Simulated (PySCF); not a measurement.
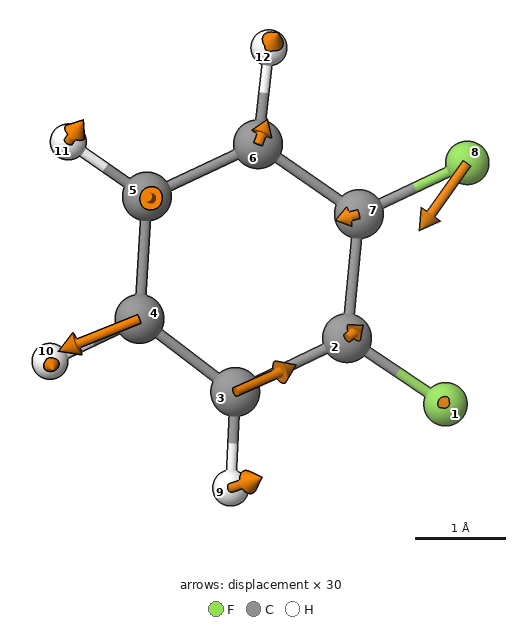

This is a relaxation of C₆H₄F₂. The starting structure is drawn; orange arrows show the displacements, 30 times their true length. The two geometries are superimposed by the best rigid fit.

The picture is a ball-and-stick view, seen face on.

The start comes from GFN2-xTB. Its atoms were then displaced at random by about 0.01 Å.

These are results of PBE0-D3(BJ)/def2-TZVP geometry optimisation, gas phase in PySCF 2.14.0, density-fitted response routines, not measurements. 

Q: What did the optimiser do to the structure, and how much energy did it gain?

A: The atom that moves furthest after the best rigid fit is C4 (0.033 Å). Largest moves by element: C 0.033 Å, F 0.032 Å, H 0.018 Å. Among the contacts that change: C4–H10 1.114 → 1.083 Å, C3–C4 1.357 → 1.388 Å, C2–C3 1.398 → 1.380 Å, C7–F8 1.350 → 1.332 Å. Among the angles between lasting bonds that change: C3–C4–C5 123.7° → 120.2°, C4–C3–H9 124.7° → 121.8°. After 8 geometry steps the energy has fallen by 0.091 eV. Cost: 3.5 min on 2 threads of Intel(R) Xeon(R) Platinum 8375C CPU @ 2.90GHz, on a shared host.
